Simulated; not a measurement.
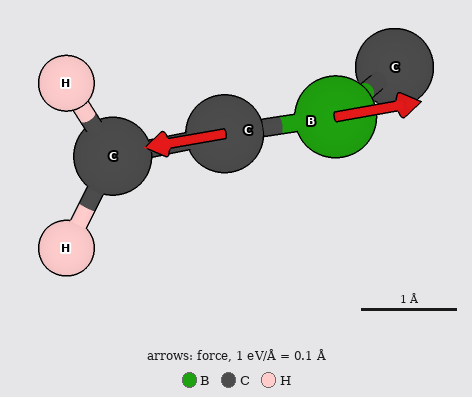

Starting geometry of C$_{3}$H$_{2}$B (charge +1) with the computed forces as red arrows. A ball-and-stick model, seen at a tilt.



The calculation used an electronic-structure code, RKS PBE-D4/def2-SVP. Settings: force threshold 0.03 eV/Å; at most 250 steps.

> What follows when this structure is relaxed?

It isn't relaxed: the largest force vector, on the B atom, is 10.07 eV/Å. The final displacements have little in common with the starting forces (cosine between the two patterns 0.14). A C atom moves most after the best rigid fit: 0.47 Å. Largest moves by element: C 0.47 Å, B 0.43 Å, H 0.16 Å. Near-neighbour distances that change, for instance: B–C 1.257 → 1.403 Å, C–H 1.090 → 1.114 Å, B–C 1.501 → 1.522 Å, C–C 1.331 → 1.325 Å. Among the angles between lasting bonds that change: C–B–C 136.0° → 179.8°, B–C–C 174.0° → 180.0°, H–C–H 119.0° → 117.0°. After 7 accepted moves (8 points after the start) the energy has fallen by 72.7 kJ/mol. Largest force component: 8.9 eV/Å at the start, 0.0038 eV/Å at the end. The line search rejected the trial step at point 2 of the run, counted from 0. Cost: 8 s on 2 threads of Arm Neoverse V1, with other jobs on the host.
